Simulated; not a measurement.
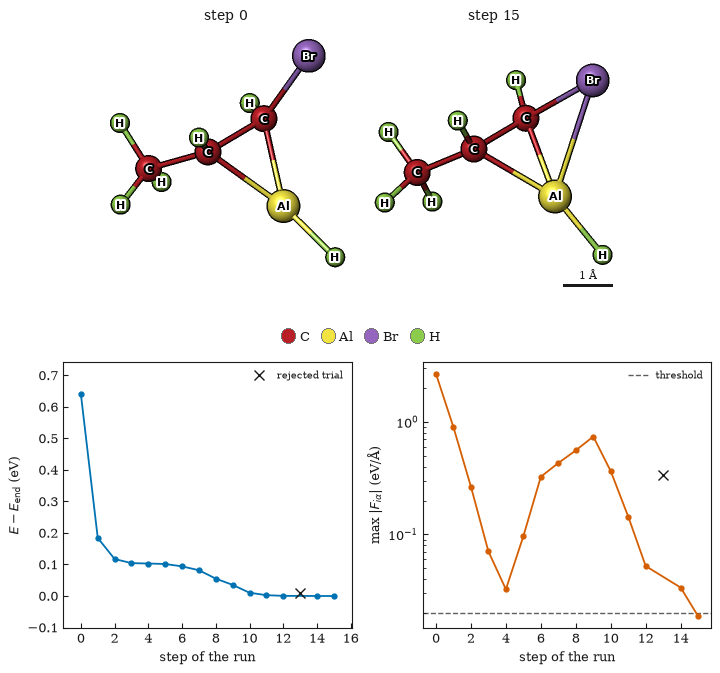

First and last geometry of a relaxation of C$_{3}$H$_{6}$AlBr, with the history of the run. A ball-and-stick model, seen at a tilt.

The run was meant to prepare an end point of a later path (hydrogen shift) calculation, from a guessed geometry; whether the relaxed structure still is that end point isn't judged here.

Theory: RKS B3LYP-D4/def2-SVP.

Input
```yaml
crystal:
  periodic: [false, false, false]
  atoms:
    - { symbol: C, position_ang: [-0.7015, -1.0406, 0.8687] }
    - { symbol: C, position_ang: [-0.2307, 0.3316, 0.3216] }
    - { symbol: Al, position_ang: [1.6791, 0.3808, -0.1488] }
    - { symbol: C, position_ang: [0.091, 0.3682, -1.1889] }
    - { symbol: Br, position_ang: [-0.3743, 2.0571, -2.0295] }
    - { symbol: H, position_ang: [-0.5755, -1.0274, 1.9505] }
    - { symbol: H, position_ang: [-0.2212, -1.8618, 0.3817] }
    - { symbol: H, position_ang: [-1.8028, -1.0466, 0.6598] }
    - { symbol: H, position_ang: [-0.6789, 1.2699, 0.791] }
    - { symbol: H, position_ang: [3.1272, 1.0826, 0.1324] }
    - { symbol: H, position_ang: [-0.247, -0.5708, -1.7181] }
basis:
  gaussian: { orbitals: def2-SVP }
hamiltonian:
  xc: b3lyp
  dispersion: d4
relax:
  f_tol: 0.02
  max_steps: 50
```

Run as
```bash
dft run input.yaml --threads 2 --pin off --max-ram 3072MiB --backend cpu --events-out ev --progress --plain --runs-dir out
```

Read the history and describe the run.

Answer. It converged. Over 14 accepted moves (15 points after the start) the energy falls by 0.641 eV. The largest force component goes from 2.7 to 0.019 eV/Å. The line search rejected the trial step at point 13 of the run, counted from 0. The largest move after the best rigid fit is that of Br5, 0.62 Å. Largest moves by element: Br 0.62 Å, H 0.51 Å, Al 0.36 Å, C 0.18 Å. Among the contacts that change: Al3–Br5 3.250 → 2.601 Å, C4–Br5 1.943 → 2.095 Å, Al3–H10 1.634 → 1.567 Å, C2–H9 1.141 → 1.101 Å. Among the angles between lasting bonds that change: Al3–C4–H11 120.8° → 162.1°, Al3–C4–Br5 115.6° → 80.9°, C2–Al3–H10 146.1° → 159.4°. Cost: 36 s on 2 threads of Intel(R) Xeon(R) 6975P-C (Granite Rapids), with other jobs on the host, peak memory 0.34 GiB.
